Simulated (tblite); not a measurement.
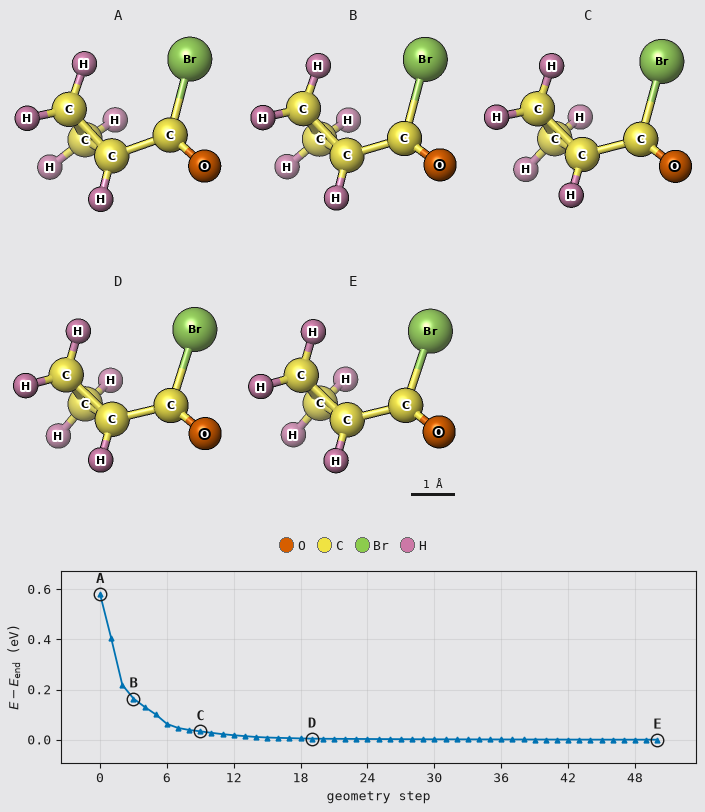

Frames of a relaxation of C4H5BrO, marked on the history of the run. Style: ball-and-stick. Shown at a tilt.

The calculation used GFN2-xTB geometry optimisation, gas phase in tblite. 

### What happens along the run?

Over 50 geometry steps the energy falls by 0.581 eV. The atom that moves furthest after the best rigid fit is the Br atom (0.28 Å). By element the largest moves are Br 0.28 Å, H 0.22 Å, C 0.10 Å, O 0.06 Å. Near-neighbour distances that change, for instance: Br–C 1.921 → 1.983 Å, C–H 1.136 → 1.079 Å, C–O 1.237 → 1.183 Å, C–C 1.494 → 1.455 Å. Among the angles between lasting bonds that change: C–C–C 112.8° → 121.9°, O–C–C 120.5° → 128.6°, C–C–H 118.1° → 110.9°. From step 0 to 3: a C atom moves most (0.08 Å), energy −0.416 eV. From step 3 to 9: H atoms move most (0.12 Å), energy −0.131 eV. From step 9 to 19: the Br atom moves most (0.11 Å), energy −0.029 eV. From step 19 to 50: the Br atom moves most (0.10 Å), energy −0.004 eV.

```
step  E − E(0), eV
   0        0.0000
   1       -0.1757
   2       -0.3622
   3       -0.4165
   4       -0.4499
   5       -0.4798
   6       -0.5176
   7       -0.5338
   8       -0.5419
   9       -0.5473
  10       -0.5533
  12       -0.5628
  14       -0.5698
  16       -0.5733
  18       -0.5756
  21       -0.5772
  23       -0.5777
  25       -0.5781
  27       -0.5786
  29       -0.5790
  31       -0.5792
  33       -0.5794
  35       -0.5796
  37       -0.5798
  39       -0.5799
  42       -0.5802
  44       -0.5804
  46       -0.5805
  48       -0.5806
  50       -0.5806
```
